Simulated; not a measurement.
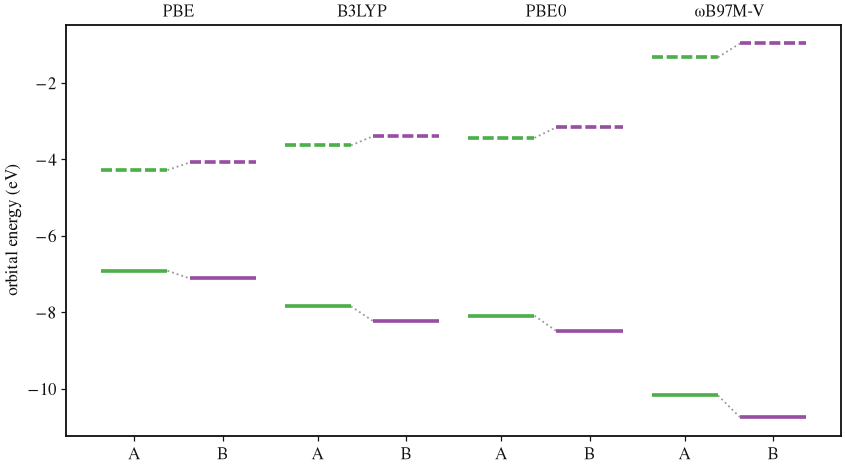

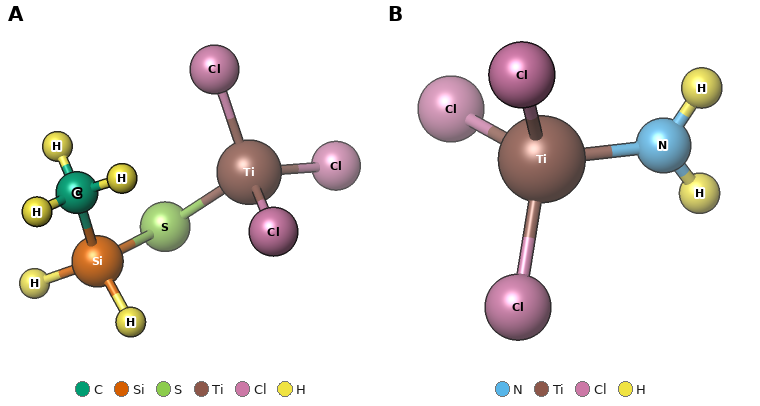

One change: A, CH₅Cl₃SSiTi (SMILES C[SiH2][S][Ti]([Cl])([Cl])[Cl]), becomes B, TiNH₂Cl₃ (SMILES [NH2][Ti]([Cl])([Cl])[Cl]). CH₅SSi (bound through S) on Ti is replaced by NH₂. HOMO (solid) and LUMO (dashed) computed in def2-TZVPP at PBE0-D4/def2-TZVP geometries, both minima by their frequencies, gas phase.

What does the change do to HOMO and LUMO?

Answer. PBE: the HOMO falls by 0.20 eV, the LUMO rises by 0.20 eV, and the separation goes from 2.63 to 3.03 eV. B3LYP: the HOMO falls by 0.39 eV, the LUMO rises by 0.24 eV, and the separation goes from 4.21 to 4.84 eV. PBE0: the HOMO falls by 0.40 eV, the LUMO rises by 0.28 eV, and the separation goes from 4.65 to 5.34 eV. ωB97M-V: the HOMO falls by 0.57 eV, the LUMO rises by 0.36 eV, and the separation goes from 8.85 to 9.78 eV.

Do the functionals agree on the effect?

Answer. They agree on the direction for both levels; the HOMO shift lies between −0.57 and −0.20 eV and the LUMO shift between 0.20 and 0.36 eV, while the separations themselves differ by up to 6.7 eV between functionals.

Known limits of this run: one conformer of each flexible molecule.
